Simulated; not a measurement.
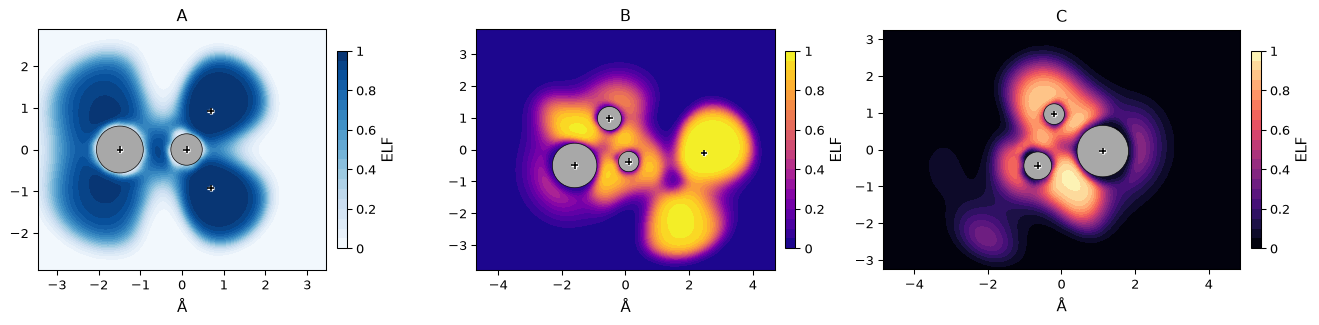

The ELF of 3 systems, each on a plane through atoms (crosses mark nuclei in the plane; grey discs cover the cores).

Computed with an electronic-structure code, RKS PBE0-D4/def2-TZVPP.

System 1: CH₂S (SMILES C=S), the molecular plane. Geometry: PBE0-D4/def2-TZVP.

```yaml
atoms:
  - { symbol: C, position_ang: [-0.0822, -0.0484, -0.0453] }
  - { symbol: S, position_ang: [1.3228, 0.4393, 0.5427] }
  - { symbol: H, position_ang: [-0.9617, -0.1803, 0.5857] }
  - { symbol: H, position_ang: [-0.2234, -0.2708, -1.1034] }
```

System 2: CH₄OSSi (SMILES SC1O[SiH2]1), the plane of atoms C2, O3 and Si4. Geometry: PBE0-D4/def2-TZVP.

```xyz
8

S    -1.8997    0.1858   -0.4129
C    -0.3396    0.2019    0.4206
O     0.7585    0.9346   -0.2285
Si    1.0813   -0.6940   -0.2579
H    -2.2814    1.4399   -0.1041
H    -0.4027    0.4358    1.4805
H     2.1780   -1.1768    0.6068
H     0.9978   -1.3845   -1.5602
```

System 3: CH₆NPSi (SMILES PN1C[SiH2]1), the plane of atoms C3, N2 and Si4. Geometry: PBE0-D4/def2-TZVP.

| atom | x (Å) | y (Å) | z (Å) |
| --- | --- | --- | --- |
| P | 0.1601 | 1.8439 | -0.7136 |
| N | -0.0242 | 0.1777 | -0.5205 |
| C | -0.6598 | -0.6002 | 0.5695 |
| Si | 0.8247 | -1.2785 | -0.2751 |
| H | 0.3200 | 2.2640 | 0.6467 |
| H | -1.2116 | 2.2319 | -0.7245 |
| H | -1.6696 | -0.9478 | 0.3574 |
| H | -0.5497 | -0.1819 | 1.5720 |
| H | 0.7657 | -2.3057 | -1.3379 |
| H | 2.1274 | -1.2546 | 0.4289 |

Which map belongs to which system?

Answer. Panel A is system 1, CH₂S: the plane holds C, S and H. C–S (1.60 Å): the ELF peaks at about 0.90 between the atoms; localised, covalent bonding. Panel B is system 3, CH₆NPSi: the plane holds N, C, Si and H. C–N (1.48 Å): the ELF peaks at about 0.85 between the atoms, as expected for localised, covalent bonding. Panel C is system 2, CH₄OSSi: the plane holds C, O and Si. C–O (1.47 Å): the ELF peaks at about 0.80 between the atoms, as expected for a shared but strongly polarised pair.

Time and hardware: 3 timed runs behind this (PBE0-D4/def2-TZVPP single point; inputs of 4 to 10 atoms) took 0.6 to 4.3 s of wall time each, on 2 threads of Arm Neoverse V1 or Arm Neoverse V2. Launch command: `dft run in.yaml --threads 2 --pin off --events-out ev --progress --plain --max-ram 4352MiB`. The hosts were shared with other jobs. The program was a development build.
